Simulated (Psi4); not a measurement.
# HF/STO-3G run of C3H3N (SMILES [C-]#[N+]C=C)

What is the vertical ionisation energy of C3H3N at HF/STO-3G? 

The results are computed with Psi4 1.11.

### 1 Starting point

C3H3N has 7 atoms, charge 0, and is taken as a singlet. SMILES: `[C-]#[N+]C=C`. The shape is that of a GFN2-xTB optimisation.

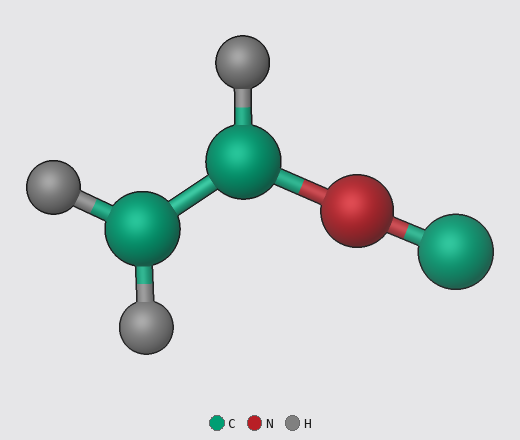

Viewed from a chosen angle; carbon teal, nitrogen red, hydrogen grey.

### 2 Energy and forces at HF/STO-3G

job.inp

```
memory 1600 MB

molecule m {
  0 1
  C      0.711430    -2.322280     0.468870
  N      0.559960    -1.172370     0.335730
  C      0.404760     0.166800     0.193400
  C     -0.668010     0.706600    -0.367360
  H      1.232800     0.751230     0.575140
  H     -0.765080     1.772300    -0.467880
  H     -1.475860     0.097720    -0.737890
  symmetry c1
  no_reorient
  no_com
}

set globals {
  reference     rhf
  puream        true
  e_convergence 1e-09
  d_convergence 1e-08
  scf_type      pk
}

E, wfn = gradient('hf/STO-3G', return_wfn=True)
```

Command:

```sh
$ psi4 -n 1 job.inp job.out
```

job.out:

```text
[...]
  Running in c1 symmetry.
[...]
  Nuclear repulsion =   93.359321315705984
[...]
  Multiplicity = 1
[...]
  Nalpha       = 14
  Nbeta        = 14
[...]
    Number of basis functions: 23
[...]
   @RHF iter   1:  -167.56323432350723   -2.49796e+00   8.60361e-03 ADIIS/DIIS
[...]
   @RHF iter  11:  -167.58906081121725   -4.97380e-12   9.44675e-09 DIIS
[...]
    Orbital Energies [Eh]
    ---------------------
    Doubly Occupied:
       1A    -15.389397     2A    -11.119951     3A    -11.058011
       4A    -11.016981     5A     -1.219948     6A     -1.025602
       7A     -0.843402     8A     -0.692339     9A     -0.615695
      10A     -0.533669    11A     -0.511675    12A     -0.422792
      13A     -0.393605    14A     -0.322227
[...]
  @RHF Final Energy:  -167.58906081121725
   => Energetics <=
    Nuclear Repulsion Energy =             93.3593213157059836
    One-Electron Energy =                -411.5661758389358624
    Two-Electron Energy =                 150.6177937120126273
    Total Energy =                       -167.5890608112172515
[...]
 Multipole Moments:
 ------------------------------------------------------------------------------------
     Multipole            Electronic (a.u.)      Nuclear  (a.u.)        Total (a.u.)
 ------------------------------------------------------------------------------------
 L = 1.  Multiply by 2.5417464519 to convert [e a0] to [Debye]
 Dipole X            :        -10.7687513           10.5837135           -0.1850378
 Dipole Y            :         27.9755858          -26.9826812            0.9929045
 Dipole Z            :         -6.7339327            6.5931411           -0.1407916
 Magnitude           :                                                    1.0197650
[...]
  -Total Gradient:
     Atom            X                  Y                   Z
    ------   -----------------  -----------------  -----------------
       1       -0.002834410220     0.024020090940    -0.002555388615
       2       -0.005814131737     0.041587296372    -0.005092536163
       3        0.023974151352    -0.062319120784     0.015320143218
       4       -0.016676779804     0.006341589158    -0.008852451812
       5       -0.001934265792    -0.005944233725    -0.000739787341
       6        0.000228761479    -0.005855506204     0.000433072451
       7        0.003056674722     0.002169884243     0.001486948262
[...]
```

Wall time 1.8 s (1 thread of Intel Xeon Platinum 8488C (Sapphire Rapids), shared host); peak memory 0.18 GiB.

### 3 The doublet cation: the energy at UHF/STO-3G

calc.py

```python
import psi4

psi4.set_memory(1600000000)
psi4.set_num_threads(1)
psi4.core.set_output_file('c3h3n.out', False)

molecule = psi4.geometry("""
1 2
C      1.34440786    -4.38847318     0.88603589
N      1.05817104    -2.21545822     0.63443775
C      0.76488555     0.31520632     0.36547303
C     -1.26235595     1.33528048    -0.69420979
H      2.32965437     1.41961896     1.08685708
H     -1.44579166     3.34916161    -0.88416506
H     -2.78897120     0.18466404    -1.39441001
units bohr
symmetry c1
no_reorient
no_com
""")

options = {'basis': 'STO-3G', 'reference': 'uhf', 'puream': True, 'e_convergence': 1e-09, 'd_convergence': 1e-08, 'scf_type': 'pk', 'maxiter': 200}
psi4.set_options(options)

E, wfn = psi4.energy("scf", molecule=molecule, return_wfn=True)
psi4.oeprop(wfn, "MULLIKEN_CHARGES", "MAYER_INDICES", "DIPOLE")
print('E =', round(E, 9))
```

Command:

```sh
$ python calc.py
```

c3h3n.out:

```text
[...]
  Running in c1 symmetry.
[...]
  Nuclear repulsion =   93.359321364174505
[...]
  Multiplicity = 2
[...]
  Nalpha       = 14
  Nbeta        = 13
[...]
    Number of basis functions: 23
[...]
   @UHF iter   1:  -167.21859100911334   -2.15332e+00   1.49388e-02 DIIS/ADIIS
[...]
   @UHF iter  22:  -167.29904605831121   -2.84217e-13   4.43666e-09 DIIS
[...]
   @S^2 Observed:                7.601933578E-01
[...]
    Orbital Energies [Eh]
    ---------------------
    Alpha Occupied:
       1A    -15.708009     2A    -11.525485     3A    -11.443526
       4A    -11.368690     5A     -1.535643     6A     -1.384569
       7A     -1.170677     8A     -1.017134     9A     -0.944362
      10A     -0.840187    11A     -0.839101    12A     -0.721370
      13A     -0.680859    14A     -0.663386
    Alpha Virtual:
      15A     -0.120430    16A      0.067668    17A      0.121025
      18A      0.253560    19A      0.335433    20A      0.378851
      21A      0.553425    22A      0.599172    23A      0.965472
[...]
  @UHF Final Energy:  -167.29904605831121
   => Energetics <=
    Nuclear Repulsion Energy =             93.3593213641745052
    One-Electron Energy =                -402.5869857193459893
    Two-Electron Energy =                 141.9286182968602930
    Total Energy =                       -167.2990460583112053
  UHF NO Occupations:
  HONO-2 :   12  A 1.9989711
  HONO-1 :   13  A 1.9966198
[...]
 Multipole Moments:
 ------------------------------------------------------------------------------------
     Multipole            Electronic (a.u.)      Nuclear  (a.u.)        Total (a.u.)
 ------------------------------------------------------------------------------------
 L = 1.  Multiply by 2.5417464519 to convert [e a0] to [Debye]
 Dipole X            :        -10.6119381           10.5837136           -0.0282245
 Dipole Y            :         27.5631112          -26.9826812            0.5804300
 Dipole Z            :         -6.6356189            6.5931410           -0.0424779
 Magnitude           :                                                    0.5826662
[...]
  Mulliken Charges: (a.u.)
   Center  Symbol    Alpha    Beta     Spin     Total
       1     C     2.86144  2.74870  0.11274  0.38986
       2     N     3.68512  3.60334  0.08179 -0.28846
       3     C     2.98876  2.76522  0.22354  0.24603
       4     C     3.33043  2.63126  0.69917  0.03831
       5     H     0.38387  0.40159 -0.01772  0.21454
       6     H     0.37432  0.42425 -0.04992  0.20143
       7     H     0.37605  0.42566 -0.04960  0.19829
   Total alpha = 14.00000, Total beta = 13.00000, Total charge =  1.00000
  Mayer Bond Indices:
[...]
```

Standard output:

```text
E = -167.299046058
```

Run time: 1.9 s. Hardware: 1 thread of Intel Xeon Platinum 8488C (Sapphire Rapids), shared host; peak memory 0.18 GiB.

### 4 Outcome

Level: HF/STO-3G.

| quantity | value |
| --- | --- |
| singlet C3H3N: total energy | -167.58906 Eh |
| singlet C3H3N: dipole moment | 2.59 D |
| singlet C3H3N: HOMO energy | -8.77 eV |
| singlet C3H3N: LUMO energy | 6.55 eV |
| singlet C3H3N: HOMO–LUMO gap | 15.32 eV |
| singlet C3H3N: largest force on an atom | 3.523 eV/Å |
| doublet cation: total energy | -167.29905 Eh |
| doublet cation: HOMO energy (highest over α and β) | -17.86 eV |
| doublet cation: LUMO energy (lowest over α and β) | -7.11 eV |
| doublet cation: ⟨S²⟩ | 0.760 |
| vertical ionisation energy (to the doublet cation) | 7.892 eV |

The vertical ionisation energy comes to 7.89 eV (182 kcal/mol). The largest force (singlet C3H3N) is 3.52 eV/Å: the shape isn't a stationary point for this species at this level. −ε(HOMO) before ionisation, 8.77 eV, is 0.88 eV above this ionisation energy. In a minimal basis such a difference can be off by several eV, whatever the method. Mulliken charges (doublet cation) run from -0.29 on N2 to +0.39 on C1; they depend strongly on the basis.
